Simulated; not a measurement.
# C₂H₅BFNSi: geometry optimisation

The task: find the minimum of C₂H₅BFNSi nearest to the start.

Program: an electronic-structure code. Level of theory: RHF/def2-SVP. These are calculated values, not measurements.

## (1) Starting geometry

SMILES `F[SiH]1BC=CN1`, 11 atoms, charge 0, spin multiplicity 1.

Atoms are counted from 1 here; the program's logs count them from 0.

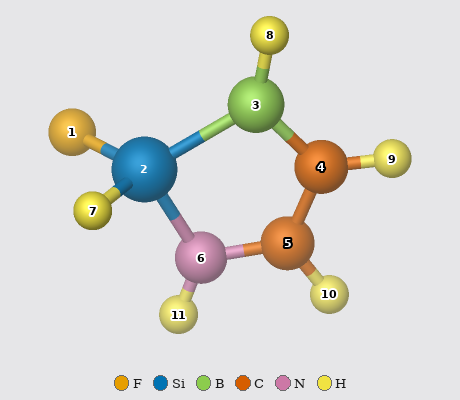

As it starts; fluorine amber, silicon blue, boron green, carbon orange, nitrogen pink, hydrogen yellow; atoms are numbered from 1 in the order of the file.

Coordinates:

```mol
C2H5BFNSi
  3D, bonds by distance, orders not assigned

 11 11  0  0  0  0  0  0  0  0999 V2000
   -0.9511   -2.1826   -1.3261 F   0  0
    0.1879   -1.3027   -0.5270 Si  0  0
   -0.1521   -0.6507    1.3551 B   0  0
   -0.2036    0.8383    1.1465 C   0  0
   -0.0467    1.2766   -0.1810 C   0  0
    0.1170    0.3907   -1.1924 N   0  0
    1.5099   -1.8680   -0.9771 H   0  0
   -0.2544   -1.2580    2.3990 H   0  0
   -0.3581    1.6103    1.9172 H   0  0
   -0.0450    2.3502   -0.4533 H   0  0
    0.2615    0.7391   -2.1403 H   0  0
  1  2  8  0
  2  3  8  0
  2  6  8  0
  2  7  8  0
  3  4  8  0
  3  8  8  0
  4  5  8  0
  4  9  8  0
  5  6  8  0
  5 10  8  0
  6 11  8  0
M  END
```

## (2) Relaxation

input.yaml

```yaml
crystal:
  periodic: [false, false, false]
  atoms:
    - { symbol: F, position_ang: [-0.951132, -2.182562, -1.326068] }
    - { symbol: Si, position_ang: [0.187933, -1.302732, -0.527027] }
    - { symbol: B, position_ang: [-0.152141, -0.650719, 1.355068] }
    - { symbol: C, position_ang: [-0.203577, 0.838314, 1.146536] }
    - { symbol: C, position_ang: [-0.046711, 1.276637, -0.180994] }
    - { symbol: "N", position_ang: [0.116993, 0.390662, -1.192431] }
    - { symbol: H, position_ang: [1.509926, -1.868009, -0.97712] }
    - { symbol: H, position_ang: [-0.254399, -1.258045, 2.399029] }
    - { symbol: H, position_ang: [-0.358058, 1.610295, 1.917177] }
    - { symbol: H, position_ang: [-0.044985, 2.350185, -0.453302] }
    - { symbol: H, position_ang: [0.261451, 0.739075, -2.140266] }
basis:
  gaussian: { orbitals: def2-SVP }
hamiltonian:
  xc: hf
output:
  forces: true
relax:
  f_tol: 0.003
  max_steps: 120
```

Run with:

```console
dft run input.yaml --threads 1 --pin off --max-ram 2560MiB --backend cpu --events-out ev --progress --plain --runs-dir out
```

Standard output (excerpt; [...] marks lines left out):

```text
Warning: RAYON_NUM_THREADS=1 ignored (pool sized by the plan → 1); use --threads N
[...]
Functional definition: HF
[...]
1243 factors; integrals over basis functions are off by at most 4.3e-4 eV
[...]
mean field -14855.22677590 eV, -545.9195147799 hartree, gradient 3.5e-5 eV, S^2 0.000000; 0 other end points of the search recorded, 0 dependent functions left out
[...]
reference -14855.22677590 eV, -545.9195147799 hartree; 26, 26 occupied and 87, 87 virtual orbitals, 1243 factors
relax step   1: F+E_penalty+E_count = -14855.22677590 eV  Δ(F+E_penalty+E_count) = +0.000e0 eV  max|allowed force component| = 1.374e0 eV/Å  Δτ_max = 0.0000 Å  (38 SCF iters, accepted)
[...]
relax step   3: F+E_penalty+E_count = -14855.33640847 eV  Δ(F+E_penalty+E_count) = -1.837e-2 eV  max|allowed force component| = 2.358e-1 eV/Å  Δτ_max = 0.0328 Å  (35 SCF iters, accepted)
[...]
relax step   5: F+E_penalty+E_count = -14855.33956992 eV  Δ(F+E_penalty+E_count) = -8.261e-4 eV  max|allowed force component| = 7.500e-2 eV/Å  Δτ_max = 0.0118 Å  (38 SCF iters, accepted)
[...]
relax step   7: F+E_penalty+E_count = -14855.33992097 eV  Δ(F+E_penalty+E_count) = -5.838e-5 eV  max|allowed force component| = 9.398e-3 eV/Å  Δτ_max = 0.0024 Å  (29 SCF iters, accepted)
[...]
relax step   9: F+E_penalty+E_count = -14855.33994185 eV  Δ(F+E_penalty+E_count) = -1.741e-6 eV  max|allowed force component| = 4.384e-3 eV/Å  Δτ_max = 0.0020 Å  (29 SCF iters, accepted)
[...]
relax step  10: F+E_penalty+E_count = -14855.33994502 eV  Δ(F+E_penalty+E_count) = -3.174e-6 eV  max|allowed force component| = 1.362e-3 eV/Å  Δτ_max = 0.0006 Å  (23 SCF iters, accepted)
1243 factors; integrals over basis functions are off by at most 3.8e-4 eV
mean field -14855.33994502 eV, -545.9236736685 hartree, gradient 6.5e-5 eV, S^2 0.000000; 1 other end points of the search recorded, 0 dependent functions left out
[...]
reference -14855.33994502 eV, -545.9236736685 hartree; 26, 26 occupied and 87, 87 virtual orbitals, 1243 factors
Total energy: -14855.33994502 eV, -545.9236736685 hartree
Atom 0 at    -0.956457    -2.132851    -1.291000 Å, force     0.000889     0.000652     0.000859 eV/Å
Atom 1 at     0.213197    -1.283028    -0.565044 Å, force    -0.000418    -0.000837    -0.000337 eV/Å
Atom 2 at    -0.125351    -0.644937     1.335767 Å, force    -0.001362    -0.000808    -0.000006 eV/Å
Atom 3 at    -0.214920     0.856011     1.136006 Å, force     0.000248     0.000718    -0.000021 eV/Å
Atom 4 at    -0.053898     1.269368    -0.163396 Å, force     0.000600    -0.000545    -0.000548 eV/Å
Atom 5 at     0.162412     0.383881    -1.167891 Å, force    -0.000292    -0.000617     0.000075 eV/Å
Atom 6 at     1.470112    -1.930281    -0.987823 Å, force    -0.000012     0.000157    -0.000493 eV/Å
Atom 7 at    -0.226313    -1.239598     2.369733 Å, force     0.000434     0.000476    -0.000189 eV/Å
Atom 8 at    -0.395485     1.609640     1.892013 Å, force    -0.000009     0.000128     0.000121 eV/Å
Atom 9 at    -0.087755     2.318575    -0.443281 Å, force    -0.000397     0.000477     0.000677 eV/Å
Atom 10 at     0.279759     0.736322    -2.094481 Å, force     0.000320     0.000198    -0.000140 eV/Å
Dipole moment:     0.273530     0.507973    -0.300238 e Å
```

Run time: 39 s. Hardware: 1 thread of Arm Neoverse V1, shared host; peak memory 0.24 GiB.

Energy and force along the way:

```tsv
step	energy from step 1 (eV)	largest force component (eV/Å)
1	0.0000	1.3738
2	-0.0913	0.5196
3	-0.1096	0.2358
4	-0.1120	0.1590
5	-0.1128	0.0750
6	-0.1131	0.0244
7	-0.1131	0.0094
8	-0.1132	0.0074
9	-0.1132	0.0044
10	-0.1132	0.0014
```

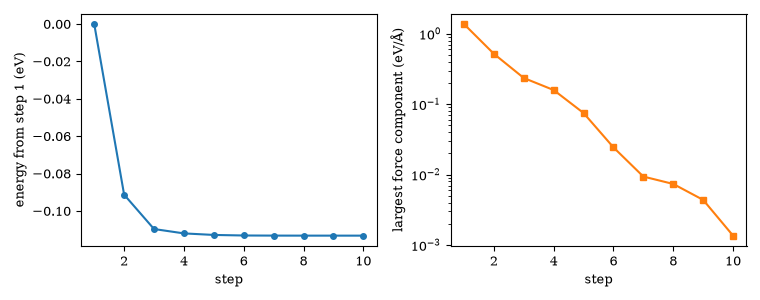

Energy and force, step by step.

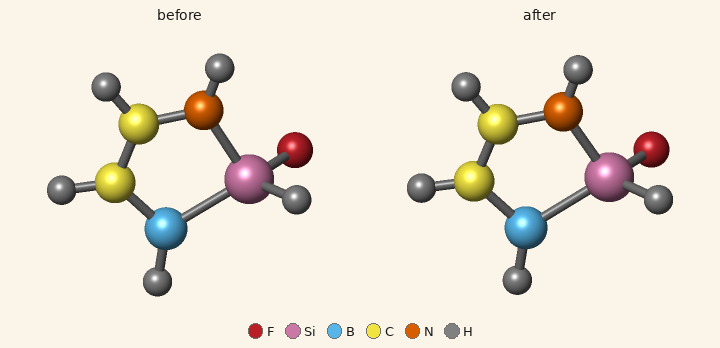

The geometry before (left) and after (right).

Bonds that changed most:

```tsv
bond	before (Å)	after (Å)	change (Å)
Si2–N6	1.821	1.773	-0.048
C4–C5	1.407	1.373	-0.034
Si2–H7	1.507	1.476	-0.031
F1–Si2	1.646	1.618	-0.028
N6–H11	1.020	0.998	-0.022
C5–H10	1.108	1.086	-0.021
C4–H9	1.102	1.083	-0.019
B3–H8	1.212	1.197	-0.015
```

## (3) What came out

```
             quantity      value
        energy gained  0.1132 eV
root mean square move    0.049 Å
        dipole moment     3.12 D
```

In words: Bond lengths: F1–Si2 1.618 Å, Si2–B3 2.033 Å, Si2–N6 1.773 Å, Si2–H7 1.476 Å, B3–C4 1.517 Å, B3–H8 1.197 Å, C4–C5 1.373 Å, C4–H9 1.083 Å, C5–N6 1.356 Å, C5–H10 1.086 Å, N6–H11 0.998 Å. Angles: F1–Si2–B3 117.6°, F1–Si2–N6 108.7°, F1–Si2–H7 104.9°, B3–Si2–N6 91.0°, B3–Si2–H7 123.2°, N6–Si2–H7 109.8°, Si2–B3–C4 101.4°, Si2–B3–H8 131.7°, C4–B3–H8 126.9°, B3–C4–C5 114.6°, B3–C4–H9 127.4°, C5–C4–H9 118.1°, C4–C5–N6 121.5°, C4–C5–H10 122.1°, N6–C5–H10 116.4°, Si2–N6–C5 111.5°, Si2–N6–H11 130.1°, C5–N6–H11 118.4°. No frequencies were computed here.
